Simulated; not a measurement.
# Geometry relaxation, with input and output: CH$_{7}$AlO (part 1 of 2)

The run: geometry relaxation of CH$_{7}$AlO. Method and program: RKS PBE-D4/def2-SVPD.

The input holds or restrains some coordinates. It belongs to a series of runs on one base structure; here: pulled along the bonds that form and break, towards end A.

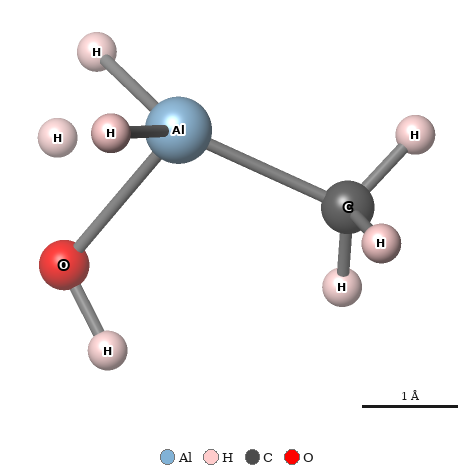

The starting structure (ball-and-stick view, seen at a tilt). Sticks mark near contacts. Bond lengths as drawn: Al–C 1.97 Å, Al–H 1.56 to 1.91 Å, Al–O 2.08 Å, C–H 1.11 Å and H–O 1.01 Å.

Summary:

- outcome: converged under the restraints of the input
- total energy: −9783.0560 eV
- mean-field energy: −9782.9358 eV
- largest force (length of the vector) at the end, held atoms and coordinates included: 0.740 eV/Å
- hardware: 4 threads of Arm Neoverse V1, 24 GiB of memory available, shared host
- wall time: 16 s (CPU time 57 s)
- peak memory: 0.15 GiB

The input:
```yaml
crystal:
  periodic: [false, false, false]
  atoms:
    - { symbol: Al, position_ang: [0.0, 0.0, 0.0] }
    - { symbol: H, position_ang: [0.0, 0.0, 1.91] }
    - { symbol: H, position_ang: [1.351, 0.0, -0.78] }
    - { symbol: C, position_ang: [-1.706, 0.0, -0.985] }
    - { symbol: H, position_ang: [-2.2662, -0.9305, -0.7558] }
    - { symbol: H, position_ang: [-2.3102, 0.8797, -0.6796] }
    - { symbol: H, position_ang: [-1.5043, 0.0508, -2.0753] }
    - { symbol: O, position_ang: [0.0869, -1.972, 0.6559] }
    - { symbol: H, position_ang: [-0.4595, -2.5566, 0.0397] }
    - { symbol: H, position_ang: [0.0439, -0.9965, 1.8084] }
basis:
  gaussian: { orbitals: def2-SVPD }
hamiltonian:
  xc: pbe
  dispersion: d4
relax:
  f_tol: 0.15
  max_steps: 25
  restrain:
    - { distance: [0, 7], at: 2.98, k: 30.0 }
    - { distance: [9, 1], at: 1.86, k: 30.0 }
    - { distance: [0, 1], at: 1.56, k: 30.0 }
    - { distance: [9, 7], at: 1.01, k: 30.0 }
output:
  orbitals: {}
```

Launched with:
```bash
dft run input.yaml --threads 4 --pin off --max-ram 5120MiB --backend cpu --events-out ev --progress --plain --runs-dir out
```

Output:
```
The last accepted step is kept in [file] (removed where the run ends without a failure and the disk answers)
Engine: dft, aarch64-unknown-linux-gnu
Functional definition: PBE
  parameter kappa = 0.804
  parameter beta = 0.06672455060314922
  exchange = pbe_x(kappa = kappa, mu = beta*pi^2/3)
  correlation = pbe_c(beta = beta)
1031 factors; their error is unknown
mean field evaluation 1: about -9767.4995 eV, gradient 8.1e1 eV
mean field evaluation 2: about -9633.1416 eV, gradient 2.0e2 eV
mean field evaluation 4: about -9781.1334 eV, gradient 1.9e1 eV
mean field evaluation 8: about -9782.0285 eV, gradient 1.0e-1 eV
mean field evaluation 16: about -9781.9782 eV, gradient 1.1e-3 eV
mean field -9781.97819155 eV, -359.4810680763 hartree, gradient 4.4e-5 eV, S^2 0.000000; 0 other end points of the search recorded, 0 dependent functions left out
the calculation of the forces begins
reference -9781.97824427 eV, -359.4810700139 hartree; 17, 17 occupied and 106, 106 virtual orbitals, 1031 factors
relax step   1: F+E_penalty+E_count = -9782.12661110 eV  Δ(F+E_penalty+E_count) = +0.000e0 eV  max|allowed force component| = 3.392e0 eV/Å  E_restraint = 28.77087838 eV  max|allowed force component, restraints' pulls added| = 3.426e1 eV/Å  Δτ_max = 0.0000 Å  (28 SCF iters, accepted)
  distance Al 0 - O 7 = 2.0800 Å
  distance H 9 - H 1 = 1.0026 Å
  distance Al 0 - H 1 = 1.9100 Å
  distance H 9 - O 7 = 1.5105 Å
these checks for a lower state are left out or cut short: starts, cluster_reference, orbital_swaps, neighbouring_geometries, increment
1031 factors; their error is unknown
mean field -9781.49639782 eV, -359.4633624834 hartree, gradient 1.9e-5 eV, S^2 0.000000; 0 other end points of the search recorded, 0 dependent functions left out
[... from here on the field's lines of each further geometry are left out, up to the last ...]
relax step   2: F+E_penalty+E_count = -9781.63735870 eV  Δ(F+E_penalty+E_count) = +4.893e-1 eV  max|allowed force component| = 2.558e0 eV/Å  E_restraint = 13.76566540 eV  max|allowed force component, restraints' pulls added| = 2.346e1 eV/Å  Δτ_max = 0.1950 Å  (34 SCF iters, accepted)
relax step   3: F+E_penalty+E_count = -9781.91864203 eV  Δ(F+E_penalty+E_count) = -2.813e-1 eV  max|allowed force component| = 3.014e0 eV/Å  E_restraint = 4.44079917 eV  max|allowed force component, restraints' pulls added| = 1.289e1 eV/Å  Δτ_max = 0.1949 Å  (34 SCF iters, accepted)
relax step   4: F+E_penalty+E_count = -9782.45892098 eV  Δ(F+E_penalty+E_count) = -5.403e-1 eV  max|allowed force component| = 1.859e0 eV/Å  E_restraint = 0.37724908 eV  max|allowed force component, restraints' pulls added| = 5.076e0 eV/Å  Δτ_max = 0.1932 Å  (34 SCF iters, accepted)
relax step   5: F+E_penalty+E_count = -9782.72181765 eV  Δ(F+E_penalty+E_count) = -2.629e-1 eV  max|allowed force component| = 1.710e0 eV/Å  E_restraint = 0.01686558 eV  max|allowed force component, restraints' pulls added| = 1.735e0 eV/Å  Δτ_max = 0.1947 Å  (35 SCF iters, accepted)
relax step   6: F+E_penalty+E_count = -9782.87585365 eV  Δ(F+E_penalty+E_count) = -1.540e-1 eV  max|allowed force component| = 1.608e0 eV/Å  E_restraint = 0.00904161 eV  max|allowed force component, restraints' pulls added| = 1.672e0 eV/Å  Δτ_max = 0.1989 Å  (35 SCF iters, accepted)
relax step   7: F+E_penalty+E_count = -9782.96310483 eV  Δ(F+E_penalty+E_count) = -8.725e-2 eV  max|allowed force component| = 9.165e-1 eV/Å  E_restraint = 0.00708348 eV  max|allowed force component, restraints' pulls added| = 6.894e-1 eV/Å  Δτ_max = 0.1998 Å  (27 SCF iters, accepted)
relax step   8: F+E_penalty+E_count = -9783.01928852 eV  Δ(F+E_penalty+E_count) = -5.618e-2 eV  max|allowed force component| = 7.063e-1 eV/Å  E_restraint = 0.00865708 eV  max|allowed force component, restraints' pulls added| = 3.933e-1 eV/Å  Δτ_max = 0.1996 Å  (28 SCF iters, accepted)
relax step   9: F+E_penalty+E_count = -9783.04685534 eV  Δ(F+E_penalty+E_count) = -2.757e-2 eV  max|allowed force component| = 6.742e-1 eV/Å  E_restraint = 0.01194609 eV  max|allowed force component, restraints' pulls added| = 1.113e-1 eV/Å  Δτ_max = 0.2000 Å  (27 SCF iters, accepted)
relax step  10: F+E_penalty+E_count = -9783.02200278 eV  Δ(F+E_penalty+E_count) = +2.485e-2 eV  max|allowed force component| = 1.321e0 eV/Å  E_restraint = 0.01237539 eV  max|allowed force component, restraints' pulls added| = 1.297e0 eV/Å  Δτ_max = 0.1951 Å  (27 SCF iters, rejected (line search))
relax step  11: F+E_penalty+E_count = -9783.05216945 eV  Δ(F+E_penalty+E_count) = -5.314e-3 eV  max|allowed force component| = 6.770e-1 eV/Å  E_restraint = 0.01018189 eV  max|allowed force component, restraints' pulls added| = 1.880e-1 eV/Å  Δτ_max = 0.0939 Å  (28 SCF iters, accepted)
relax step  12: F+E_penalty+E_count = -9783.05344542 eV  Δ(F+E_penalty+E_count) = -1.276e-3 eV  max|allowed force component| = 5.541e-1 eV/Å  E_restraint = 0.01028977 eV  max|allowed force component, restraints' pulls added| = 4.066e-1 eV/Å  Δτ_max = 0.0978 Å  (28 SCF iters, accepted)
the calculation of the forces begins
reference -9782.93578910 eV, -359.5162591375 hartree; 17, 17 occupied and 106, 106 virtual orbitals, 1031 factors
relax step  13: F+E_penalty+E_count = -9783.05591821 eV  Δ(F+E_penalty+E_count) = -2.473e-3 eV  max|allowed force component| = 7.080e-1 eV/Å  E_restraint = 0.01055855 eV  max|allowed force component, restraints' pulls added| = 4.916e-2 eV/Å  Δτ_max = 0.0374 Å  (29 SCF iters, accepted)
  distance Al 0 - O 7 = 2.9681 Å
  distance H 9 - H 1 = 1.8628 Å
  distance Al 0 - H 1 = 1.5778 Å
  distance H 9 - O 7 = 0.9946 Å
1031 factors; their error is unknown
mean field evaluation 128: about -9782.9357 eV, gradient 2.6e-5 eV
```

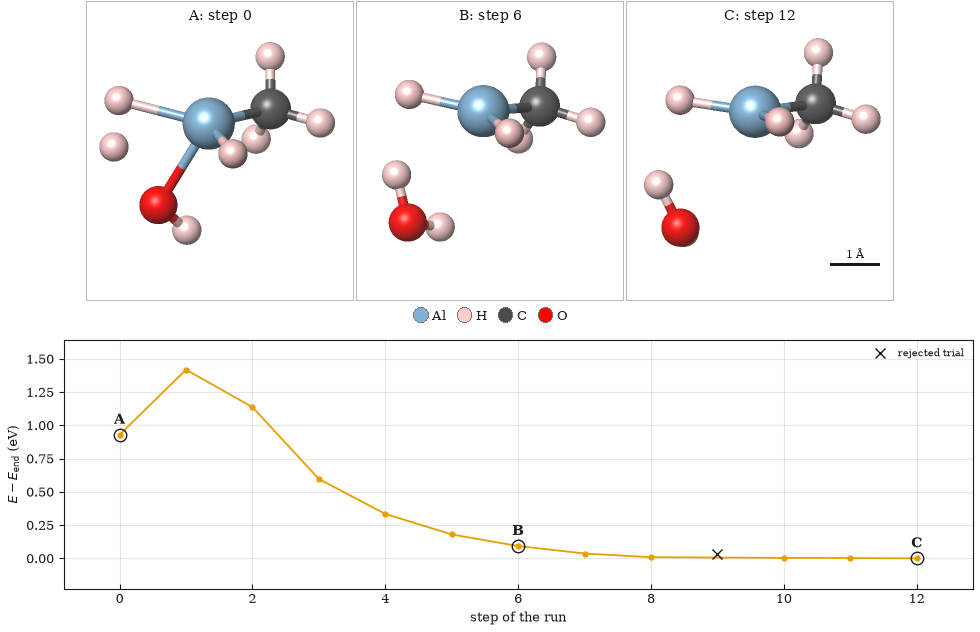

Frames of the restrained relaxation (ball-and-stick view, seen at a tilt) above the curves, on which the letters mark them (the first geometry is step 0 here and step 1 in the log).

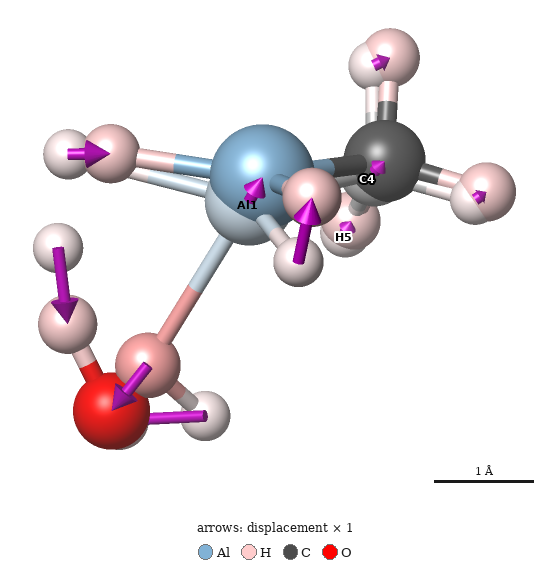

Start (faint) and end (solid) with the displacements as pink arrows, at true length (ball-and-stick view, seen at a tilt). The two geometries are laid on each other by the best rigid fit. After 12 geometry steps the energy has fallen by 0.929 eV. Largest force component: 3.4 eV/Å at the start, 0.71 eV/Å at the end. The line search rejected the trial step at point 9 (counted from 0) and went back. The atom that moves furthest after the best rigid fit is H9 (0.97 Å). By element the largest moves are H 0.97 Å, O 0.60 Å, Al 0.30 Å, C 0.17 Å. Among the contacts that change: Al1–O8 2.080 → 2.968 Å, O8–H10 1.511 → 0.995 Å, Al1–H2 1.910 → 1.578 Å, Al1–H3 1.560 → 1.599 Å. New bonds form: O8–H10 (1.51 → 0.99 Å). Bonds break: Al1–O8 (2.08 → 2.97 Å). Among the angles that change: Al1–C4–H7 109.5° → 113.1°, H5–C4–H6 109.4° → 106.1°, H3–Al1–C4 120.0° → 122.6°. (Atoms are counted from 1 in the order of the input.)

```
mean field -9782.93573081 eV, -359.5162569952 hartree, gradient 1.2e-5 eV, S^2 0.000000; 1 other end points of the search recorded, 0 dependent functions left out
the calculation of the forces begins
reference -9782.93578910 eV, -359.5162591375 hartree; 17, 17 occupied and 106, 106 virtual orbitals, 1031 factors
Total energy: -9783.05597651 eV, -359.5206759431 hartree
Atom 0 at     0.021261     0.283029    -0.080454 Å, force    -0.020565    -0.254352    -0.459460 eV/Å
Atom 1 at    -0.001918     0.113389     1.488012 Å, force    -0.006329     0.014036     0.524279 eV/Å
Atom 2 at     1.394723     0.706152    -0.780353 Å, force     0.010357    -0.012977     0.012665 eV/Å
Atom 3 at    -1.676241     0.153214    -1.068570 Å, force    -0.001151     0.012479     0.005321 eV/Å
Atom 4 at    -2.231486    -0.768963    -0.795761 Å, force    -0.004181     0.016718    -0.004978 eV/Å
Atom 5 at    -2.351800     1.002555    -0.826637 Å, force     0.013484    -0.011066     0.010943 eV/Å
Atom 6 at    -1.540725     0.151552    -2.168543 Å, force     0.006442    -0.010621     0.005880 eV/Å
Atom 7 at     0.193683    -2.509474     0.910383 Å, force    -0.066831     0.708049     0.205400 eV/Å
Atom 8 at    -0.693351    -2.912017     0.918310 Å, force     0.030360     0.013538    -0.015024 eV/Å
Atom 9 at     0.121454    -1.744537     1.541913 Å, force     0.038416    -0.475804    -0.285024 eV/Å
Dipole moment:    -0.398928     0.012185     0.095010 e Å
```

Trajectory as extended XYZ (Å, eV, eV/Å), 13 frames, from step=1 to step=13:
```
10
Properties=species:S:1:pos:R:3:forces:R:3 step=1 energy=-9782.12661
Al    0.0000    0.0000    0.0000   -0.1158  -3.3924   0.1720
H     0.0000    0.0000    1.9100    0.2004  -0.8682   0.0259
H     1.3510    0.0000   -0.7800    0.6389   0.8293   0.0665
C    -1.7060    0.0000   -0.9850   -0.0570   0.7167   0.5503
H    -2.2662   -0.9305   -0.7558    0.0152   0.1549   0.0479
H    -2.3102    0.8797   -0.6796   -0.3485  -0.1261  -0.3190
H    -1.5043    0.0508   -2.0753    0.0191   0.0811   0.0954
O     0.0869   -1.9720    0.6559   -0.4516   0.7987  -1.0391
H    -0.4595   -2.5566    0.0397    0.6491   0.8052   1.3941
H     0.0439   -0.9965    1.8084   -0.5499   1.0008  -0.9938
10
Properties=species:S:1:pos:R:3:forces:R:3 step=2 energy=-9781.63736
Al   -0.0054    0.1197    0.0239    0.1079  -2.5577   0.6065
H    -0.0042    0.1311    1.8483    0.1211  -0.5642  -0.5884
H     1.3546    0.0097   -0.7776    0.3259   0.6390   0.1246
C    -1.7056    0.0070   -0.9804    0.1742   0.4168   0.3493
H    -2.2648   -0.9282   -0.7547    0.0604   0.2210   0.0664
H    -2.3153    0.8798   -0.6828   -0.4470  -0.0240  -0.2562
H    -1.5040    0.0518   -2.0733   -0.0299   0.0722   0.1646
O     0.0886   -2.0692    0.7549    0.5084   1.5745   0.1117
H    -0.4550   -2.5529    0.0524    0.1519   0.9623   1.8254
H     0.0466   -1.1739    1.7276   -0.9729  -0.7399  -2.4037
10
Properties=species:S:1:pos:R:3:forces:R:3 step=3 energy=-9781.91864
Al   -0.0087    0.2577    0.0460    0.1956  -1.9679   0.4013
H    -0.0066    0.2389    1.7772    0.0098   0.1793  -0.7502
H     1.3551    0.0158   -0.7753    0.0441   0.5941   0.1997
C    -1.7017    0.0114   -0.9767    0.3641   0.3628   0.2389
H    -2.2632   -0.9252   -0.7535    0.1247   0.2532   0.1071
H    -2.3210    0.8791   -0.6860   -0.5073  -0.0014  -0.2358
H    -1.5047    0.0523   -2.0713   -0.0644   0.0637   0.1798
O     0.1069   -2.1657    0.8508    0.5173   1.1667   0.5672
H    -0.4566   -2.5385    0.0803    0.3444   1.5265   2.3066
H     0.0361   -1.3509    1.6467   -1.0283  -2.1771  -3.0145
```
